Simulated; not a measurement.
# Single-point calculation of H

H (Fd-3m, 2 atoms in the cell), computed with DFT, PBE, all-electron LAPW, scalar-relativistic, no spin polarisation.

Its volume is 1.06 times that of the source entry. It belongs to a series of runs on one base structure; here: volume scaled by 1.06.

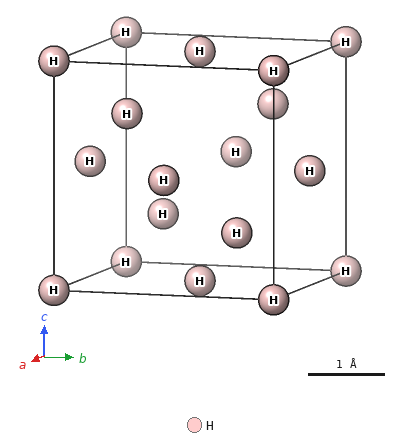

Figure 1. The input geometry (ball-and-stick view of the cell 4 times as large as that of the calculation, set on its symmetry axes, seen slightly off an axis). An atom can appear more than once, as a periodic image.

Input file
```yaml
crystal:
  lattice:
    - [0.0, 1.5352261038, 1.5352261038]
    - [1.5352261038, 0.0, 1.5352261038]
    - [1.5352261038, 1.5352261038, 0.0]
  atoms:
    - { symbol: H, position: [0.0, 0.0, 0.0] }
    - { symbol: H, position: [0.25, 0.25, 0.25] }
kpoints:
  mp_grid: { grid: [14, 14, 14] }
scf:
  occupations: { method: fermi_dirac, width: 0.05 }
hamiltonian:
  xc: pbe
  pseudopotentials: { kind: all_electron, lapw: { basis_error: 0.00025 } }
output:
  forces: true
  stress: true
  eigenvalues: true
```

Launch command:
```bash
dft run input.yaml --threads 1 --pin off --max-ram 2048MiB --backend cpu --events-out ev --progress --plain --runs-dir out
```

Log
```
LAPW: plane waves up to 10.072 Å⁻¹, error target 2.5e-4 eV per atom; small_component_spin mean_spin; H in spheres of 0.665 Å, 1 of its electrons in bands, Dirac shells [] (how accurate: hamiltonian.pseudopotentials.lapw.basis_error, Limitations)
Engine: dft, aarch64-unknown-linux-gnu
Pseudopotentials: kind: all_electron
Pseudopotential: H, LAPW, valence charge 1, lapw/all_electron/scalar/gaussian/H, Koelling and Harmon's equation, gaussian nucleus
Functional definition: PBE
  parameter kappa = 0.804
  parameter beta = 0.06672455060314922
  exchange = pbe_x(kappa = kappa, mu = beta*pi^2/3)
  correlation = pbe_c(beta = beta)
Crystal: 2 atoms, lattice volume = 7.237 Å³
Basis set: ecut = 386.52101355476117 eV, 137 PW (Γ), exchange–correlation at level 2
Bands: 5, of which v1, the nominal top of the filled ones, is band 1 counted from 1 (0 counted from 0)
Symmetry: 48 space group operations
Space group: Fd-3m (ITA 227), of the structure as read, at distance tolerance 1.9e-5 Å
k-points: 104 of 2744
Non-local potential: H, projectors of the file, none
Initial density: superposition of atomic densities (chi_scale 0.1, normalization cell)
Initial wavefunctions: plane waves of lowest kinetic energy (no species holds an atomic orbital)
Functional: x = pbe(κ = 0.804, μ = 0.2195149727645171), c = pbe(β = 0.06672455060314922)
iter 1 solved again at ethr=2.46e-3 eV; its pass at ethr=1.00e-1 eV (dr2=4.92e-2 eV) is discarded
SCF iter   1: F=—  HF=-30.181801 eV  |F-HF|=—  |Δ(HF+E_count)|=         —  Δρ=3.16e-2  dr2=4.90e-2  ethr=2.46e-3  ⟨swp⟩=2.0  Hψ=4257  notcnv=0
preconditioner: auto → none  [insulator: Δε(μ)=0.371 eV  Ē_g=24.456 eV  σ=0.050 eV  W_gap=0.66  n_scr=0 (ndim 8)  ℏωp=19.5 eV  f_vac=0.000  D(μ)=0.09/eV (n_scr^D=0)  ε∞_Penn≈1.6]
SCF iter   2: F=—  HF=-30.185329 eV  |F-HF|=—  |Δ(HF+E_count)|=   3.53e-3  Δρ=1.59e-2  dr2=1.24e-2  ethr=2.45e-3  ⟨swp⟩=2.0  Hψ=1585  notcnv=0
iter 3 solved again at ethr=6.06e-7 eV; its pass at ethr=6.21e-4 eV (dr2=1.21e-5 eV) is discarded
SCF iter   3: F=—  HF=-30.189112 eV  |F-HF|=—  |Δ(HF+E_count)|=   3.78e-3  Δρ=5.00e-4  dr2=1.24e-5  ethr=6.06e-7  ⟨swp⟩=2.2  Hψ=2663  notcnv=0
SCF iter   4: F=-30.189134 eV  HF=-30.189133 eV  |F-HF|=3.57e-7  |Δ(HF+E_count)|=   2.12e-5  Δρ=4.61e-5  dr2=8.02e-8  ethr=6.06e-7  ⟨swp⟩=2.0  Hψ=1183  notcnv=0
SCF 1 converged in 4 iterations: F = -30.189134 eV  dr2 = 8.02e-8
```

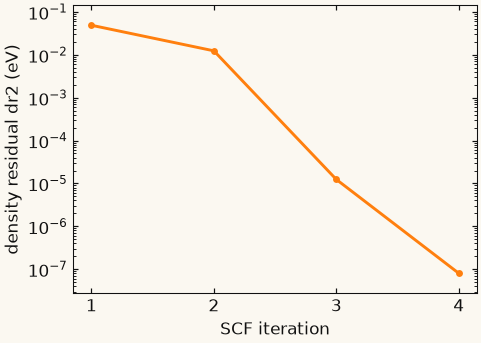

Figure 2. Convergence of the self-consistent field: density residual dr2 against the SCF iteration. The residual falls at every step.

```
SCF converged after 4 iterations
Free energy (F): -30.189134 eV
Harris-Foulkes:  -30.189133 eV  (|F-HF|=3.57e-7)
Internal energy: -30.188448 eV  (E = F + TS)
E sigma→0 (E₀):  -30.188791 eV
Entropy (-TS):   -0.000686 eV (-0.343 meV/atom)
Fermi energy:    2.312927 eV
--- Per-component energies (eV) ---
  E_band       = -8.535378
  E_kinetic    = 28.222572
  E_xc         = -18.129975
  E_electrostatic = -40.281045  (all electrons and nuclei)
  E_smearing   = -0.000686  (= −TS)
  E_closure    = 0.000000  (closes the sum)
  E_atoms      = -24.976494  (free atoms, spherical and without spin; not in F)
  Σ components = -30.189134   (vs F -30.189134, Δ=0.00e0)
  Basis errors (estimates in eV, not in F): energy 9.2e-5 per atom: plane waves 9.1e-5 (5.1e-5 summed), levels above the bands 2.6e-181, relativity 7.7e-11, radial functions 8.3e-7, core shells 0.0e0; eigenvalues (radial functions only) 7.3e-4; not estimated: angular momenta, meshes, grids; target (lapw.basis_error) 2.5e-4; muffin-tin radii H 0.665 Å
--- Forces (eV/Å), atoms counted from 1 ---
  atom   1  H     -0.00000000     0.00000000     0.00000000
  atom   2  H      0.00000000     0.00000000    -0.00000000
  max |Σ_I F_I| component: 1.11e-16 eV/Å
--- Stress (GPa, compression-positive) ---
       -4.807306      -0.000000       0.000000
       -0.000000      -4.807306      -0.000000
        0.000000      -0.000000      -4.807306
  P = ⅓ Tr σ = -4.8073 GPa (-48.073 kbar)
--- Band table (eV; the first three rows and the last of 104) ---
  k-point 0: bands = ["-12.3690", "22.6070", "31.6543", "38.2054", "38.2054"]
  k-point 1: bands = ["-12.1408", "21.8280", "29.8768", "36.2568", "36.5468"]
  k-point 2: bands = ["-11.4590", "19.4458", "26.6577", "34.9969", "34.9969"]
  k-point 103: bands = ["2.6841", "2.6841", "13.6028", "13.6028", "37.1687"]
```

Summary

```tsv
quantity	value
outcome	converged
space group (tolerance 0.01 Å)	Fd-3m (227)
electrons in bands (core shells apart)	2
free energy	−30.1891 eV
Fermi energy	2.313 eV
pressure	−4.81 GPa
largest force (length of the vector)	under 0.001 eV/Å
hardware	1 thread of Arm Neoverse V2, 24 GiB of memory available, shared host
wall time	1.5 s
peak memory	0.2 GiB
```
